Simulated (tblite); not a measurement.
**Geometry relaxation of C₄H₁₁O₃PSi₂ (part 1 of 4)**

System: C₄H₁₁O₃PSi₂.
Method: GFN2-xTB geometry optimisation, gas phase (tblite 0.8.0).

It belongs to a series of runs on one base structure; here: H on C replaced by OCHO.

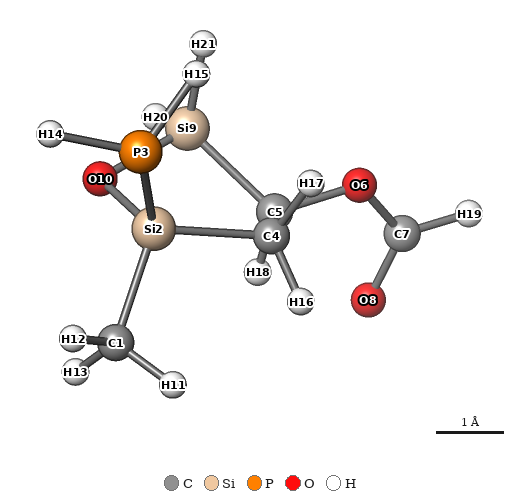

The structure as given in the input (ball-and-stick view, seen at a tilt; atoms are numbered from 1 in the order of the input).

## The input
```
{"job": {"kind": "relax", "xc": "GFN2-xTB", "basis": "xTB"}, "charge": 0, "multiplicity": 1}
C     -1.922100     0.377500    -1.940000
Si    -1.359300     0.082000    -0.203000
P     -2.894500    -1.188700     0.746600
C      0.263900    -0.802500    -0.287100
C      1.304100     0.150000     0.229100
O      2.463400    -0.513900     0.647000
C      3.671100    -0.204300     0.020800
O      3.775300     0.641400    -0.903100
Si     0.425700     1.092300     1.522000
O     -1.058500     1.495600     0.699600
H     -1.477400    -0.376900    -2.619700
H     -3.044700     0.173200    -1.969000
H     -1.744900     1.416600    -2.278000
H     -4.130700    -0.503400     1.001800
H     -2.396800    -1.908700     1.894200
H      0.558100    -1.106800    -1.292700
H      0.237600    -1.683200     0.424800
H      1.615100     0.840200    -0.601200
H      4.600200    -0.704200     0.338400
H      1.056300     2.388600     1.856500
H      0.049300     0.352000     2.712600
```

The first line tells a small driver script what to run in tblite; the rest is the geometry in Å.

Run on 1 CPU thread, shared host.

Launched with:
```bash
OMP_NUM_THREADS=1 python <driver script> task.json out
```

## Output
```
step      E/eV     max force
  0    -880.63819    3.894
  1    -881.30587    4.281
  2    -881.59079    2.344
  3    -881.76127    1.313
  4    -882.05378    1.102
  5    -882.15062    1.157
  6    -882.20384    0.557
  7    -882.22856    0.334
  8    -882.24382    0.322
  9    -882.26456    0.365
 10    -882.28322    0.275
 11    -882.30206    0.341
 12    -882.32366    0.399
 13    -882.35099    0.484
 14    -882.37871    0.408
 15    -882.39806    0.270
 16    -882.40897    0.234
 17    -882.41721    0.214
 18    -882.42653    0.202
 19    -882.43558    0.198
 20    -882.44259    0.198
 21    -882.44799    0.164
 22    -882.45289    0.199
 23    -882.45778    0.189
 24    -882.46201    0.131
 25    -882.46509    0.123
 26    -882.46770    0.130
 27    -882.47054    0.174
 28    -882.47359    0.155
 29    -882.47662    0.126
 30    -882.47943    0.138
 31    -882.48184    0.110
 32    -882.48377    0.095
 33    -882.48535    0.109
 34    -882.48693    0.103
 35    -882.48875    0.101
 36    -882.49058    0.105
 37    -882.49205    0.085
 38    -882.49332    0.093
 39    -882.49480    0.128
 40    -882.49665    0.124
 41    -882.49856    0.086
 42    -882.50005    0.083
 43    -882.50120    0.082
 44    -882.50234    0.087
 45    -882.50369    0.087
 46    -882.50485    0.070
 47    -882.50572    0.068
 48    -882.50658    0.070
 49    -882.50762    0.083
 50    -882.50888    0.110
 51    -882.51020    0.097
 52    -882.51146    0.075
 53    -882.51264    0.079
 54    -882.51385    0.107
 55    -882.51518    0.103
 56    -882.51644    0.079
 57    -882.51741    0.066
 58    -882.51812    0.057
 59    -882.51870    0.067
 60    -882.51924    0.050
 61    -882.51976    0.054
 62    -882.52025    0.056
 63    -882.52077    0.066
 64    -882.52141    0.065
 65    -882.52223    0.077
 66    -882.52291    0.064
 67    -882.52338    0.043
 68    -882.52369    0.041
 69    -882.52399    0.041
 70    -882.52432    0.044
 71    -882.52474    0.065
 72    -882.52524    0.068
 73    -882.52576    0.049
 74    -882.52618    0.045
 75    -882.52648    0.043
 76    -882.52673    0.032
 77    -882.52699    0.036
 78    -882.52730    0.042
 79    -882.52763    0.037
 80    -882.52792    0.041
 81    -882.52816    0.035
 82    -882.52836    0.034
 83    -882.52852    0.027
 84    -882.52867    0.023
 85    -882.52879    0.026
 86    -882.52890    0.030
 87    -882.52903    0.027
 88    -882.52917    0.024
 89    -882.52932    0.024
 90    -882.52950    0.034
 91    -882.52975    0.044
 92    -882.53015    0.053
 93    -882.53079    0.063
 94    -882.53165    0.081
 95    -882.53265    0.088
 96    -882.53332    0.140
 97    -882.53418    0.061
 98    -882.53483    0.052
 99    -882.53607    0.082
100    -882.53701    0.096
101    -882.53832    0.082
102    -882.53926    0.128
103    -882.54014    0.171
104    -882.54148    0.105
105    -882.54311    0.063
106    -882.54480    0.092
107    -882.54632    0.160
108    -882.54807    0.157
109    -882.55101    0.172
110    -882.55475    0.150
111    -882.53940    0.706
112    -882.55872    0.110
113    -882.56114    0.099
114    -882.56147    0.749
115    -882.56856    0.084
116    -882.57185    0.167
117    -882.56456    0.953
118    -882.57717    0.194
119    -882.58015    0.213
120    -882.58123    0.919
121    -882.58889    0.181
122    -882.59267    0.246
123    -882.59551    0.752
124    -882.60387    0.349
125    -882.60847    0.278
126    -882.61473    1.119
127    -882.62690    0.273
128    -882.64116    0.265
129    -882.65867    1.098
130    -882.68483    1.018
131    -882.71712    0.687
132    -882.72997    0.408
133    -882.70429    2.058
134    -882.74513    0.371
135    -882.75123    0.261
136    -882.76391    0.307
137    -882.77115    1.216
138    -882.78560    0.404
139    -882.79272    0.231
140    -882.81023    0.248
141    -882.82023    0.239
142    -882.82820    0.552
143    -882.83437    0.417
144    -882.84014    0.151
145    -882.84329    0.168
146    -882.84566    0.111
147    -882.84734    0.089
148    -882.84882    0.094
149    -882.85017    0.094
150    -882.85138    0.074
151    -882.85240    0.066
152    -882.85328    0.074
153    -882.85397    0.074
154    -882.85440    0.054
155    -882.85467    0.033
156    -882.85493    0.038
157    -882.85520    0.037
158    -882.85545    0.038
159    -882.85567    0.032
160    -882.85587    0.052
161    -882.85608    0.041
162    -882.85630    0.036
163    -882.85656    0.042
164    -882.85683    0.041
165    -882.85710    0.045
166    -882.85734    0.043
167    -882.85755    0.053
168    -882.85773    0.025
169    -882.85786    0.033
170    -882.85795    0.021
171    -882.85803    0.022
172    -882.85810    0.017
173    -882.85818    0.018
174    -882.85826    0.020
175    -882.85833    0.025
176    -882.85840    0.023
177    -882.85848    0.015
178    -882.85857    0.020
179    -882.85868    0.024
180    -882.85881    0.039
181    -882.85898    0.051
182    -882.85917    0.054
183    -882.85941    0.050
184    -882.85969    0.051
185    -882.85999    0.050
186    -882.86031    0.047
187    -882.86066    0.049
188    -882.86105    0.051
189    -882.86145    0.050
190    -882.86183    0.075
191    -882.86237    0.072
192    -882.86319    0.067
193    -882.86397    0.065
194    -882.86484    0.090
195    -882.86574    0.071
196    -882.86654    0.108
197    -882.86749    0.068
198    -882.86859    0.071
199    -882.86962    0.088
200    -882.87078    0.154
201    -882.87182    0.067
202    -882.87293    0.112
203    -882.87401    0.092
204    -882.87458    0.067
205    -882.87538    0.068
206    -882.87632    0.063
207    -882.87543    0.239
208    -882.87771    0.051
209    -882.87827    0.044
210    -882.87885    0.139
211    -882.87931    0.064
212    -882.87953    0.061
213    -882.88005    0.080
214    -882.88024    0.045
215    -882.88053    0.044
216    -882.88114    0.045
217    -882.88162    0.051
218    -882.88215    0.058
219    -882.88270    0.079
220    -882.88141    0.216
221    -882.88356    0.039
222    -882.88396    0.034
223    -882.88511    0.097
224    -882.88546    0.043
225    -882.88579    0.044
226    -882.88640    0.045
227    -882.88667    0.040
228    -882.88700    0.033
229    -882.88729    0.028
230    -882.88752    0.030
231    -882.88765    0.032
232    -882.88770    0.030
233    -882.88780    0.024
234    -882.88787    0.027
235    -882.88797    0.024
236    -882.88803    0.015
237    -882.88808    0.016
238    -882.88814    0.020
239    -882.88822    0.023
240    -882.88832    0.022
241    -882.88844    0.022
242    -882.88859    0.027
243    -882.88878    0.030
244    -882.88895    0.060
245    -882.88923    0.027
246    -882.88950    0.029
247    -882.88974    0.036
248    -882.88995    0.032
249    -882.89025    0.046
250    -882.89053    0.051
251    -882.89041    0.067
252    -882.89092    0.047
253    -882.89106    0.039
254    -882.89145    0.030
255    -882.89155    0.031
256    -882.89184    0.026
257    -882.89198    0.025
258    -882.89212    0.024
259    -882.89223    0.025
260    -882.89231    0.025
261    -882.89240    0.019
262    -882.89247    0.018
263    -882.89254    0.016
264    -882.89258    0.013
265    -882.89261    0.013
266    -882.89264    0.016
267    -882.89267    0.012
268    -882.89269    0.011
269    -882.89270    0.006
```

## Trajectory as extended XYZ (Å, eV, eV/Å), 39 of the 270 frames kept, from step=0 to step=269
```
21
Properties=species:S:1:pos:R:3:forces:R:3 step=0 energy=-880.63819
C    -1.9221    0.3775   -1.9400   -1.6440   0.0400  -1.1550
Si   -1.3593    0.0820   -0.2030   -1.1090   1.4630   1.2660
P    -2.8945   -1.1887    0.7466   -0.6990  -1.4870  -0.4750
C     0.2639   -0.8025   -0.2871    0.7110  -1.6370   0.3650
C     1.3041    0.1500    0.2291    0.7250   0.4690  -1.6230
O     2.4634   -0.5139    0.6470    3.5110  -0.2180  -0.5390
C     3.6711   -0.2043    0.0208   -1.4470   2.5220  -2.3420
O     3.7753    0.6414   -0.9031   -0.6360  -2.5460   2.8770
Si    0.4257    1.0923    1.5220   -1.7770   2.8860   1.2230
O    -1.0585    1.4956    0.6996    2.0230  -1.8610   0.1700
H    -1.4774   -0.3769   -2.6197   -0.2180   0.7920   0.3060
H    -3.0447    0.1732   -1.9690    1.4040   0.4590  -0.1060
H    -1.7449    1.4166   -2.2780   -0.1170  -0.8390  -0.0280
H    -4.1307   -0.5034    1.0018    1.3300  -0.2510   0.5450
H    -2.3968   -1.9087    1.8942   -0.6240   1.2850  -0.4070
H     0.5581   -1.1068   -1.2927   -0.2080  -0.5060   0.1640
H     0.2376   -1.6832    0.4248    0.1520   0.5890  -0.9790
H     1.6151    0.8402   -0.6012   -0.2500  -0.2990   0.3910
H     4.6002   -0.7042    0.3384   -0.8760  -0.2890   0.4940
H     1.0563    2.3886    1.8565   -0.2840  -0.3670  -0.1760
H     0.0493    0.3520    2.7126    0.0340  -0.2060   0.0270
21
Properties=species:S:1:pos:R:3:forces:R:3 step=7 energy=-882.22856
C    -1.9828    0.3994   -1.9447    0.0160   0.0650  -0.0620
Si   -1.4106    0.0494   -0.1704   -0.0370  -0.0930  -0.1660
P    -2.9802   -1.4121    0.5961    0.0810   0.0800   0.1000
C     0.2893   -0.8277   -0.2718    0.0110  -0.1300   0.0260
C     1.3352    0.1618    0.2387   -0.1680  -0.1120  -0.0530
O     2.5552   -0.4956    0.6310   -0.1260   0.0190   0.0410
C     3.6479   -0.1577   -0.0170    0.0500  -0.0030   0.0000
O     3.7522    0.6476   -0.9003    0.0960  -0.1970   0.2030
Si    0.4432    1.1832    1.5914   -0.1440   0.0610  -0.1150
O    -0.9466    1.3767    0.7158   -0.0190  -0.2670   0.2000
H    -1.4889   -0.3070   -2.6058   -0.0640  -0.0020   0.0030
H    -3.0486    0.2191   -2.0180   -0.0620   0.0890  -0.0710
H    -1.7636    1.3902   -2.3204   -0.0410   0.1080   0.0940
H    -3.9188   -0.5281    1.1105    0.1490   0.0900  -0.1050
H    -2.4868   -1.6877    1.8641    0.1000   0.0920  -0.0620
H     0.5235   -1.1899   -1.2713    0.0730   0.0560  -0.0410
H     0.2762   -1.7033    0.3669    0.1130  -0.1920   0.2180
H     1.6011    0.8302   -0.5852   -0.0180   0.1350  -0.0740
H     4.4858   -0.7494    0.4059   -0.0270   0.1260  -0.1470
H     1.0461    2.4776    1.8591   -0.1690  -0.0260  -0.0500
H     0.0624    0.3403    2.7252    0.1850   0.1010   0.0590
21
Properties=species:S:1:pos:R:3:forces:R:3 step=14 energy=-882.37871
C    -2.0093    0.4442   -1.9644   -0.0590  -0.0380  -0.0620
Si   -1.4236   -0.0581   -0.2341    0.2730  -0.0940   0.1260
P    -2.9636   -1.4427    0.5999   -0.2240  -0.0920   0.3150
C     0.3025   -0.9035   -0.2619    0.2060   0.0460  -0.0210
C     1.3025    0.1581    0.2281   -0.0580  -0.1440  -0.2170
O     2.5271   -0.4871    0.6451    0.0520   0.1930  -0.1020
C     3.6390   -0.1707    0.0086   -0.2140  -0.0520   0.1080
O     3.7646    0.6309   -0.8713    0.0510   0.0180  -0.0210
Si    0.3934    1.1761    1.5768    0.0460  -0.0930  -0.0800
O    -1.0523    1.1831    0.7993    0.0220   0.1480   0.0460
H    -1.5429   -0.2554   -2.6487    0.0370   0.1100  -0.2000
H    -3.0801    0.3080   -2.0744   -0.0520   0.0110   0.1240
H    -1.7785    1.4558   -2.2707    0.1480   0.0430   0.0370
H    -3.7873   -0.4228    1.0524    0.0040  -0.0390  -0.0760
H    -2.3881   -1.5773    1.8580    0.0150  -0.0120  -0.0880
H     0.5693   -1.2431   -1.2669    0.0430  -0.0780   0.1800
H     0.3706   -1.7693    0.4170   -0.1300   0.2830  -0.2630
H     1.5411    0.8387   -0.6100    0.0450  -0.2200   0.1760
H     4.4724   -0.7703    0.4206   -0.0770   0.0310   0.0070
H     0.9086    2.5134    1.7988   -0.1440   0.0760  -0.1620
H     0.2259    0.4090    2.7972    0.0170  -0.0950   0.1720
21
Properties=species:S:1:pos:R:3:forces:R:3 step=21 energy=-882.44799
C    -2.0072    0.4568   -1.9693    0.0120   0.0320   0.0140
Si   -1.4198   -0.1245   -0.2540    0.1080  -0.0580  -0.0330
P    -2.9827   -1.4691    0.6483    0.0590   0.0550  -0.0170
C     0.3216   -0.9251   -0.2870    0.0560  -0.0100   0.0360
C     1.2876    0.1495    0.2158    0.0360  -0.0360  -0.0630
O     2.5102   -0.4655    0.6625    0.0770   0.0040  -0.0790
C     3.6192   -0.1654    0.0242    0.0380  -0.0420   0.0430
O     3.7767    0.6233   -0.8625   -0.1370   0.0470  -0.0330
Si    0.3743    1.1451    1.5781   -0.0250   0.0070  -0.0930
O    -1.0827    1.0949    0.8296   -0.0720  -0.0560  -0.0600
H    -1.5736   -0.1769   -2.7381   -0.0270  -0.0050   0.0510
H    -3.0874    0.3623   -2.0428    0.0500   0.0410   0.0070
H    -1.7374    1.4798   -2.2042    0.0070   0.0600   0.0780
H    -3.7442   -0.3715    1.0194   -0.0260  -0.0860   0.0850
H    -2.3329   -1.5332    1.8737   -0.1020   0.0170   0.0300
H     0.6287   -1.3049   -1.2631   -0.0390   0.0470   0.0580
H     0.3663   -1.7660    0.4100   -0.0370   0.0150  -0.0450
H     1.5470    0.8146   -0.6190   -0.0180   0.0010   0.0480
H     4.4381   -0.7712    0.4411    0.0940  -0.0670   0.1160
H     0.7667    2.5374    1.6862   -0.0470   0.0400  -0.0630
H     0.3226    0.4265    2.8505   -0.0080  -0.0040  -0.0790
21
Properties=species:S:1:pos:R:3:forces:R:3 step=28 energy=-882.47359
C    -1.9945    0.4821   -1.9592   -0.0140   0.0050   0.0500
Si   -1.4032   -0.1688   -0.2729   -0.1450   0.0240   0.0500
P    -2.9794   -1.4808    0.6662    0.0060  -0.0130  -0.0360
C     0.3429   -0.9413   -0.2947   -0.1130  -0.0610  -0.0130
C     1.2984    0.1351    0.2099   -0.0420   0.0190  -0.0250
O     2.5163   -0.4779    0.6699    0.0080   0.0370  -0.0110
C     3.6255   -0.1714    0.0379    0.0160   0.0160   0.0330
O     3.7652    0.6128   -0.8559    0.0000   0.0220  -0.0460
Si    0.3591    1.1456    1.5403    0.0050  -0.0010   0.0440
O    -1.1045    1.0468    0.8213   -0.0100  -0.0170  -0.0720
H    -1.5915   -0.1323   -2.7601   -0.0010   0.0750   0.0440
H    -3.0774    0.4140   -2.0162    0.0300   0.0550  -0.0140
H    -1.7061    1.5141   -2.1340    0.0030  -0.0420  -0.0020
H    -3.7443   -0.3914    1.0446   -0.0440   0.0000  -0.0390
H    -2.3581   -1.5109    1.9024    0.0390  -0.0500   0.0570
H     0.6519   -1.3242   -1.2650    0.0220  -0.0090  -0.0270
H     0.3596   -1.7789    0.4035    0.0940  -0.0500   0.0160
H     1.5550    0.8057   -0.6196    0.0520  -0.0520  -0.0210
H     4.4509   -0.7570    0.4724    0.0840  -0.0410   0.0530
H     0.6709    2.5591    1.5918    0.0260   0.0600  -0.0210
H     0.3546    0.4365    2.8169   -0.0180   0.0220  -0.0190
21
Properties=species:S:1:pos:R:3:forces:R:3 step=35 energy=-882.48875
C    -1.9949    0.5076   -1.9320    0.0190   0.0030  -0.0080
Si   -1.4181   -0.1996   -0.2619   -0.0370   0.0420  -0.0070
P    -2.9899   -1.5112    0.6879    0.0270  -0.0130  -0.0560
C     0.3390   -0.9653   -0.2959    0.0220   0.0180  -0.0050
C     1.2965    0.1212    0.1934    0.0660   0.0610   0.0450
O     2.5199   -0.4761    0.6747   -0.0140  -0.0380   0.0420
C     3.6370   -0.1685    0.0545   -0.0420  -0.0050  -0.0070
O     3.7731    0.5980   -0.8560    0.0510  -0.0020   0.0010
Si    0.3553    1.1621    1.5048   -0.0010  -0.0200   0.0420
O    -1.1117    1.0403    0.7984   -0.0090  -0.0360   0.0060
H    -1.5929   -0.0836   -2.7484   -0.0250  -0.0240  -0.0030
H    -3.0779    0.4767   -2.0086    0.0300   0.0060   0.0130
H    -1.6755    1.5340   -2.0825    0.0060  -0.0010   0.0700
H    -3.7729   -0.4250    1.0427   -0.0050  -0.0140  -0.0180
H    -2.3733   -1.5282    1.9290    0.0140  -0.0120   0.0270
H     0.6499   -1.3344   -1.2707   -0.0390  -0.0340  -0.0630
H     0.3960   -1.8082    0.3945   -0.0110  -0.0060   0.0230
H     1.5771    0.7705   -0.6434   -0.0540  -0.0060  -0.0750
H     4.4700   -0.7367    0.5089   -0.0550   0.0340   0.0170
H     0.6335    2.5874    1.5236    0.0460  -0.0370  -0.0030
H     0.3509    0.4560    2.7865    0.0110   0.0840  -0.0410
```

The GFN2-xTB geometry optimisation behind this (21 atoms in its input) needed 3.7 s (wall time) on one thread of Arm Neoverse V1, with a peak memory of 0.18 GiB. The machine was shared, so the time is rough.
